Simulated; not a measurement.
# ZnCdO2: Wannier-function calculation

ZnCdO2 (P-4m2, 4 atoms in the cell), computed with maximally localised Wannier functions of r2SCAN bands, plane waves, PAW, no spin polarisation.

The structure was built on a prototype by a generator; it need not be a known phase. The geometry comes from this level: r2SCAN. It belongs to a series of runs on one base structure; here: anion s p. Figures and captions count atoms from 1; the log counts them from 0 in places.

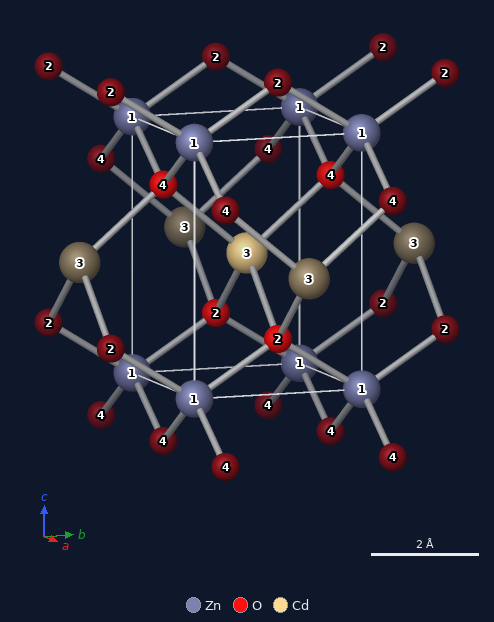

*The structure (ball-and-stick view of the cell of the calculation, seen slightly off an axis; neighbours outside the cell are drawn fainter; atoms are numbered from 1 in the order of the input). An atom can appear more than once, as a periodic image.*

Near neighbours in the periodic cell (some may lie outside the picture): Zn has 4 O at 1.98 Å; O has 2 Cd at 2.19 Å and 2 Zn at 1.98 Å; Cd has 4 O at 2.19 Å.

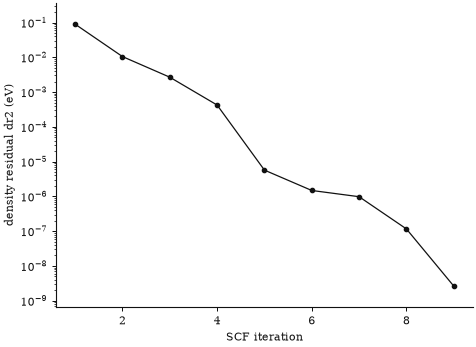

*Convergence of the self-consistent field: density residual dr2 against the SCF iteration.*

The residual falls at every step.

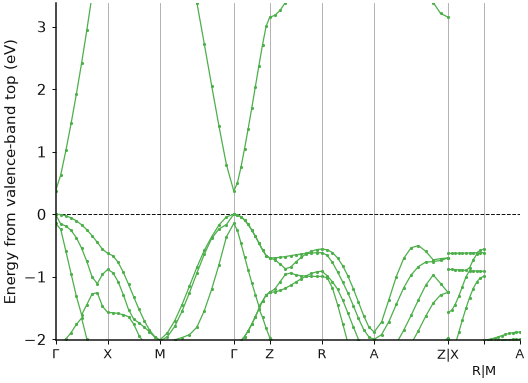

*Band structure along Γ–X–M–Γ–Z–R–A–Z|X–R|M–A, with energies from the valence-band top.*

There is a gap of 0.37 eV on this path, direct, at Γ.

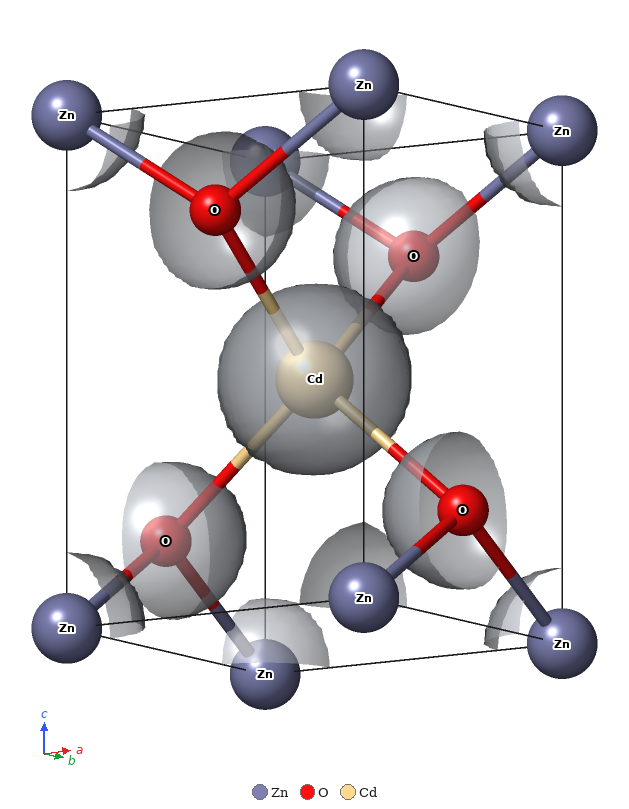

*Isosurface of the valence pseudo-density at 1 e/Å³ (grey), seen at an oblique angle. Sticks mark near contacts. The outline is the cell set on symmetry axes.*

At this value the density breaks into separate islands; it holds about 75 % of the electrons treated as valence (semicore included). It is pinched off along the Zn–O (1.98 Å) and Cd–O (2.19 Å) contacts. On the grid the lowest density along these lines, outside the cores, is 0.57 e/Å³ (Zn–O, 1.98 Å) and 0.49 e/Å³ (Cd–O, 2.19 Å). The fields are those of the smooth PAW valence density.

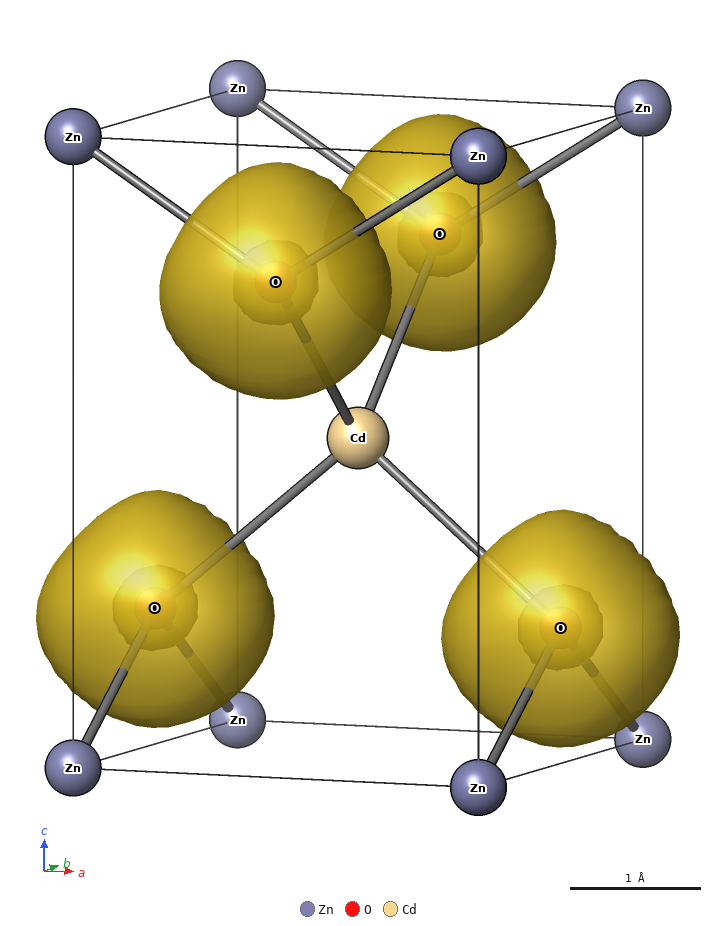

*Isosurface of the ELF at 0.65 (yellow), seen slightly off an axis. Only the valence region is drawn (cores and ρ < 0.01 e/Å³ removed). Sticks mark near contacts. The outline is the cell set on symmetry axes.*

Profiles from the grid: Zn–O (1.98 Å): the ELF is about 0.25 at the midpoint. Cd–O (2.19 Å): the ELF peaks at about 0.85 in the valence shell of O, 0.6 Å from its nucleus, and drops to about 0.10 between the two atoms.

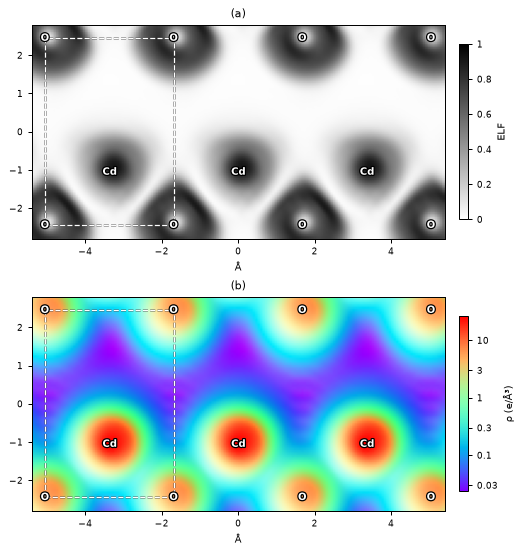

*(a) electron localisation function; (b) valence pseudo-density on the (010) plane of the conventional cell.*

Atoms in the plane: O and Cd. Cd–O (2.19 Å): ρ at the midpoint is about 0.5 e/Å³; the ELF peaks at about 0.85 in the valence shell of O, 0.6 Å from its nucleus, and drops to about 0.10 between the two atoms. Away from the nuclei the density in this plane falls to 0.02 e/Å³ at its lowest. The strong features right at Cd lie inside the PAW spheres (semicore, d or f shells) and say nothing about bonding.

The input and output of the run follow.

**Input file**
```yaml
crystal:
  lattice:
    - [3.3659724086, 0.0, 0.0]
    - [0.0, 3.3659724086, 0.0]
    - [0.0, 0.0, 4.8935024628]
  atoms:
    - { symbol: Zn, position: [0.0, 0.0, 0.0] }
    - { symbol: O, position: [0.0, 0.5, 0.2148355517] }
    - { symbol: Cd, position: [0.5, 0.5, 0.5] }
    - { symbol: O, position: [0.5, 0.0, 0.7851644483] }
kpoints:
  mp_grid: { grid: [6, 6, 4] }
  band_path:
    path:
      - [[0.0, 0.0, 0.0], [0.0, 0.5, 0.0], [0.5, 0.5, -2.770522106821e-33], [0.0, 0.0, 0.0], [2.624294146579e-50, 0.0, 0.5], [2.624294146579e-50, 0.5, 0.5], [0.5, 0.5, 0.5], [2.624294146579e-50, 0.0, 0.5]]
      - [[0.0, 0.5, 0.0], [2.624294146579e-50, 0.5, 0.5]]
      - [[0.5, 0.5, -2.770522106821e-33], [0.5, 0.5, 0.5]]
    npoints: 10
hamiltonian:
  xc: r2scan
scf:
  occupations: { method: fermi_dirac, width: 0.02 }
  n_extra_bands: 6
output:
  forces: false
  stress: false
  eigenvalues: true
  wannier:
    kmesh: [6, 6, 4]
    projections: [{ species: O, l: s, shell: 2 }, { species: O, l: p, shell: 2 }]
    minimise: true
    write_hr: true
    conv_tol: 1.0e-08
    max_iter: 3000
  write_density: true
  write_potential: true
  elf: true
  volumetric_format: npy
```

**File wannier.win**
```
! dft wannier90 interface
! projections by site (counted from 0) and shell: 1 2S, 3 2S, 1 2P, 3 2P
! states of the run's bands (counted from 1): 5-6, combinations of 12-22
! their least projectability: 0.6280
num_bands = 8
num_wann  = 8
num_iter  = 2000
conv_tol = 1e-8
conv_window = 5
guiding_centres = true
write_hr = true

begin unit_cell_cart
Ang
             3.3659724086                      0.0                      0.0
                      0.0             3.3659724086                      0.0
                      0.0                      0.0             4.8935024628
end unit_cell_cart

begin atoms_frac
Zn                       0.0                      0.0                      0.0
O                        0.0                      0.5             0.2148355517
Cd                       0.5                      0.5                      0.5
O                        0.5                      0.0             0.7851644483
end atoms_frac

mp_grid = 6 6 4
```

Run as:
```bash
dft run input.yaml --threads 4 --pin off --max-ram 3686MiB --backend cpu --events-out ev --progress --plain --runs-dir out
```

**The program's output**
```
scf.n_extra_bands = 6 over 22 filled bands (N_el = 44.0): the run solves 28 bands
Engine: dft, aarch64-unknown-linux-gnu
Pseudopotentials: kind: paw
Pseudopotential: Zn, paw, valence charge 12, recommended cutoff 500 eV (meta_gga), Zn.paw
Pseudopotential: O, paw, valence charge 6, recommended cutoff 500 eV (meta_gga), O.paw
Pseudopotential: Cd, paw, valence charge 20, recommended cutoff 500 eV (meta_gga), Cd.paw
Functional definition: r2SCAN
  parameter k0 = 0.174
  parameter k1 = 0.065
  parameter a1 = 4.9479
  exchange = r2scan_x(k0 = k0, k1 = k1, a1 = a1)
  correlation = r2scan_c
Crystal: 4 atoms, lattice volume = 55.442 Å³
Basis set: ecut = 500 eV, 1409 PW (Γ), exchange–correlation on 100×100×144 points (64 copies of the dense FFT grid, shifted against one another)
Bands: 28, of which v1, the nominal top of the filled ones, is band 22 counted from 1 (21 counted from 0)
Symmetry: 8 space group operations
Space group: P-4m2 (ITA 115), of the structure as read, at distance tolerance 3.8e-5 Å
k-points: 30 of 144 (time reversal used)
Non-local potential: Zn, projectors of the file, l = 0: 2, l = 1: 2, l = 2: 3, l = 3: 1
Non-local potential: O, projectors of the file, l = 0: 2, l = 1: 2, l = 2: 1
Non-local potential: Cd, projectors of the file, l = 0: 3, l = 1: 2, l = 2: 2, l = 3: 1
PAW form: soft (Blöchl's): semilocal exchange-correlation on the pseudo side does not see the compensation charge
PAW frozen core: Zn, regenerated for the run's functional (the file was generated under x = pbe(κ = 0.804, μ = 0.2195149727645171), c = pbe(β = 0.06672455060314922))
PAW frozen core: O, regenerated for the run's functional (the file was generated under x = pbe(κ = 0.804, μ = 0.2195149727645171), c = pbe(β = 0.06672455060314922))
PAW frozen core: Cd, regenerated for the run's functional (the file was generated under x = pbe(κ = 0.804, μ = 0.2195149727645171), c = pbe(β = 0.06672455060314922))
PAW one-centre angular grid: Zn, 590 points (default); XC on 261 of its mesh's 2673 points in the sphere
PAW one-centre angular grid: O, 302 points (default); XC on 160 Gauss nodes
PAW one-centre angular grid: Cd, 590 points (default); XC on 160 Gauss nodes
Initial density: superposition of atomic densities (neutral atoms: chi_scale 0, normalization atom), corrected by the library's trained network
Initial wavefunctions: pseudopotential atomic-orbital guess
Functional: x = r2scan, c = r2scan; τ floored in thin density (d = 2e-4 eV/Å³)
SCF iter   1: F=—  HF=-12731.278686 eV  |F-HF|=—  |Δ(HF+E_count)|=         —  Δρ=1.59e-2  dr2=8.97e-2  dr2_τ=1.08e-1  ethr=1.77e-3  ⟨swp⟩=6.0  Hψ=3489  notcnv=0
preconditioner: auto → none  [insulator: Δε(μ)=0.527 eV  Ē_g=14.709 eV  σ=0.020 eV  W_gap=1.00  n_scr=16 (ndim 8)  ℏωp=29.9 eV  f_vac=0.062  D(μ)=0.00/eV (n_scr^D=0)  ε∞_Penn≈5.1]
SCF iter   2: F=—  HF=-12731.309955 eV  |F-HF|=—  |Δ(HF+E_count)|=   3.13e-2  Δρ=6.00e-3  dr2=1.05e-2  dr2_τ=2.58e-3  ethr=2.04e-4  ⟨swp⟩=2.8  Hψ=1815  notcnv=0  defer=45
SCF iter   3: F=—  HF=-12731.305685 eV  |F-HF|=—  |Δ(HF+E_count)|=   4.27e-3  Δρ=3.35e-3  dr2=2.68e-3  dr2_τ=2.54e-4  ethr=2.39e-5  ⟨swp⟩=2.2  Hψ=1323  notcnv=0  defer=45
SCF iter   4: F=—  HF=-12731.305910 eV  |F-HF|=—  |Δ(HF+E_count)|=   2.25e-4  Δρ=1.10e-3  dr2=4.24e-4  dr2_τ=2.99e-5  ethr=6.10e-6  ⟨swp⟩=2.9  Hψ=1769  notcnv=0  defer=45
SCF iter   5: F=—  HF=-12731.305828 eV  |F-HF|=—  |Δ(HF+E_count)|=   8.20e-5  Δρ=1.20e-4  dr2=5.70e-6  dr2_τ=1.85e-6  ethr=9.63e-7  ⟨swp⟩=2.0  Hψ=1274  notcnv=0  defer=45
SCF iter   6: F=—  HF=-12731.305843 eV  |F-HF|=—  |Δ(HF+E_count)|=   1.52e-5  Δρ=5.61e-5  dr2=1.48e-6  dr2_τ=1.32e-7  ethr=1.29e-8  ⟨swp⟩=2.0  Hψ=1423  notcnv=0  defer=45
SCF iter   7: F=—  HF=-12731.305843 eV  |F-HF|=—  |Δ(HF+E_count)|=   3.93e-7  Δρ=4.49e-5  dr2=9.80e-7  dr2_τ=7.41e-8  ethr=3.37e-9  ⟨swp⟩=2.0  Hψ=1335  notcnv=0  defer=45
SCF iter   8: F=—  HF=-12731.305843 eV  |F-HF|=—  |Δ(HF+E_count)|=   1.81e-7  Δρ=1.54e-5  dr2=1.16e-7  dr2_τ=3.57e-9  ethr=2.23e-9  ⟨swp⟩=2.0  Hψ=910  notcnv=0  defer=45
SCF iter   9: F=-12731.305843 eV  HF=-12731.305843 eV  |F-HF|=1.93e-9  |Δ(HF+E_count)|=   2.40e-8  Δρ=2.41e-6  dr2=2.64e-9  dr2_τ=9.63e-11  ethr=2.27e-10  ⟨swp⟩=7.1  Hψ=2241  notcnv=0
SCF 1 converged in 9 iterations: F = -12731.305843 eV  dr2 = 2.64e-9
  greatest PAW one-centre occupation: 1.002 electrons in one spin orbital (limit 2), on the Cd atom at site 2 (counted from 0), in its partial waves of l = 1
NSCF: frozen V_eff on 93 k-points
NSCF: frozen V_eff on 33 k-points
the Wannier pass solved 33 of the 144 points of its mesh, and has the states at the others by symmetry: states obtained by the crystal's operations at points that were solved too leave a residual of 4.46e-13 eV (read by the count's bands and the next), within 6.67e-6 eV
SCF converged after 9 iterations
Free energy (F): -12731.305843 eV
Harris-Foulkes:  -12731.305843 eV  (|F-HF|=1.93e-9)
Internal energy: -12731.305842 eV  (E = F + TS)
E sigma→0 (E₀):  -12731.305843 eV
Entropy (-TS):   -0.000001 eV (-0.000 meV/atom)
Fermi energy:    8.316632 eV
--- Per-component energies (eV) ---
  E_band       = -442.544006
  E_kinetic    = 987.031928
  E_local      = -5613.721537  (includes V_loc(G=0)·N_el)
  E_nonlocal   = 754.948446
  E_hartree    = 2479.271164
  E_xc         = -437.393960
  E_vxc        = -508.294511  (∫ρ·V_xc dr)
  E_paw        = -6281.627191  (= ΣΔE_a)
  E_vpaw       = -1054.574772  (= ΣTr[D̂ρ^β])
  E_aug_tail   = 0.001948  (compensation charges beyond the density's cutoff)
  E_vtau       = 33.524036  (kinetic-family band-sum trace: ∫τ·v_τ [+ j·A + Jᵃ·Aᵃ] dr)
  E_ewald      = -4619.005368
  E_core_change = -0.811271  (= ΣΔE_core)
  E_smearing   = -0.000001  (= −TS)
  E_closure    = 0.000000  (closes the sum)
  Σ components = -12731.305843   (vs F -12731.305843, Δ=0.00e0)
--- Band table (eV; the first three rows and the last of 30) ---
  k-point 0: bands = ["-95.0356", "-55.2464", "-55.2464", "-55.1699", "-10.3540", "-9.7205", "0.7732", "0.9788", "0.9798", "0.9798", "1.6071", "2.9276", "2.9470", "2.9470", "3.2739", "3.8561", "4.9547", "6.0435", "6.0435", "7.9760", "8.1238", "8.1238", "8.4946", "13.7948", "16.8418", "19.5441", "21.3909", "21.3909"]
  k-point 1: bands = ["-95.0356", "-55.2464", "-55.2464", "-55.1699", "-10.2835", "-9.7894", "0.6357", "0.9877", "0.9877", "1.0604", "1.6082", "2.7419", "2.8600", "2.8600", "3.3094", "3.8547", "5.3455", "6.3633", "6.3633", "7.0297", "7.8716", "7.8716", "9.8203", "13.1800", "17.3126", "19.7585", "20.9278", "21.2074"]
  k-point 2: bands = ["-95.0356", "-55.2464", "-55.2464", "-55.1699", "-10.1825", "-9.8889", "0.5342", "0.9960", "0.9960", "1.1088", "1.6093", "2.6070", "2.7796", "2.7796", "3.3155", "3.8532", "6.1112", "6.1477", "6.8721", "6.8721", "7.4232", "7.4232", "11.2753", "11.9792", "18.3453", "19.0223", "21.0587", "21.0587"]
  k-point 29: bands = ["-95.0351", "-55.2535", "-55.2535", "-55.1684", "-9.7425", "-9.7425", "0.7994", "1.4318", "1.4500", "1.4500", "1.5345", "2.9871", "3.2266", "3.2849", "3.8997", "3.8997", "4.1554", "5.2465", "5.4942", "5.4942", "6.1211", "6.2391", "15.3478", "15.3478", "16.3448", "17.8138", "17.9922", "18.8674"]
Wannier search: line search 1 of at most 3000: gauge-dependent spread (as the search counts it) 1.5915047 Å², largest recent change 1.3e-1 Å² and fall left 3.6e-4 Å² against conv_tol 1.0e-8 Å², 0 stops escaped
```

**File rho_z.tsv**
```
# z_ang	rho[e/angstrom^3]
# format = dft-planar-average/11
# lattice	3.365972409	0.000000000	0.000000000
# lattice	0.000000000	3.365972409	0.000000000
# lattice	0.000000000	0.000000000	4.893502463
# sites	4
# site	30	0.000000000	0.000000000	0.000000000
# site	8	0.000000000	1.682986204	1.051298301
# site	48	1.682986204	1.682986204	2.446751231
# site	8	1.682986204	0.000000000	3.842204161
0.000000	1.463439e0
0.135931	1.257033e0
0.271861	8.501473e-1
0.407792	5.599089e-1
0.543722	4.702021e-1
0.679653	5.111017e-1
0.815584	5.956837e-1
0.951514	6.595280e-1
1.087445	6.666704e-1
1.223376	6.096492e-1
1.359306	5.087020e-1
1.495237	4.094799e-1
1.631167	3.698997e-1
1.767098	4.395883e-1
1.903029	6.476013e-1
2.038959	9.862237e-1
2.174890	1.383279e0
2.310821	1.710054e0
2.446751	1.837322e0
2.582682	1.710054e0
2.718612	1.383279e0
2.854543	9.862237e-1
2.990474	6.476013e-1
3.126404	4.395883e-1
3.262335	3.698997e-1
3.398266	4.094799e-1
3.534196	5.087020e-1
3.670127	6.096492e-1
3.806057	6.666704e-1
3.941988	6.595280e-1
4.077919	5.956837e-1
4.213849	5.111017e-1
4.349780	4.702021e-1
4.485711	5.599089e-1
4.621641	8.501473e-1
4.757572	1.257033e0
```

**File wannier.spreads.toml**
```
omega_i_ang2 = 13.548781537073921
omega_d_ang2 = 0.016368798719788812
omega_od_ang2 = 0.6033459785361547
omega_total_ang2 = 14.168496314329865
least_projectability = 0.6280400388984737
b_vectors_match_mmn = true
n_iter = 28
converged = true
rejected_fitted_steps = 0

[[wannier]]
r = [-0.31506486920740506, 1.6829862042940957, 1.2838822877925886]
spread = 1.6786883950626272

[[wannier]]
r = [1.6829862043068236, 0.31506486919183546, 3.6096201749885295]
spread = 1.678688395112399

[[wannier]]
r = [1.6829862042559296, -0.31506486920013105, 3.6096201749539576]
spread = 1.6786883954928182

[[wannier]]
r = [0.3150648692009728, 1.6829862042751262, 1.283882287836601]
spread = 1.678688395502383

[[wannier]]
r = [2.008117254951081, -0.00000000005418382659797154, 4.051389839755689]
spread = 1.8634356831482783

[[wannier]]
r = [0.000000000038731825944851163, 2.008117254895891, 0.8421126230446836]
spread = 1.8634356831912884

[[wannier]]
r = [0.000000000005133656818473987, 1.357855153664853, 0.8421126230313988]
spread = 1.8634356832528574

[[wannier]]
r = [1.3578551537242454, -0.000000000009277777271396425, 4.051389839738303]
spread = 1.8634356835674275

[[curvature_check]]
after_line_search = 14
omega_tilde_before_ang2 = 1.263949786736273
krylov_steps = 32
lowest_ritz_value_ang2 = -0.7069536333866445
residual_ang2 = 8.06927304477155e-9
settled = true
first_negative_step = 3
curvature_along_ang2 = -0.6821381876638046
angle_rad = 0.8600574994250153
omega_tilde_after_ang2 = 0.9699626427857585
outcome = "escaped"

[[curvature_check]]
after_line_search = 28
omega_tilde_before_ang2 = 0.6197147772559435
krylov_steps = 21
lowest_ritz_value_ang2 = 0.4544324425392468
residual_ang2 = 2.8854465958257753e-9
settled = true
outcome = "no-negative-curvature"
```

**Summary**

```csv
quantity,value
outcome,converged
space group (tolerance 0.01 Å),P-4m2 (115)
electrons treated,44
free energy,−12731.3058 eV
total spread of the Wannier functions,14.168 Å²
Fermi energy,8.317 eV
band gap,0.37 eV
hardware,"4 threads of Arm Neoverse V1, 24 GiB of memory available, shared host"
wall time,8.8 s (CPU time 34 s)
peak memory,0.49 GiB
```
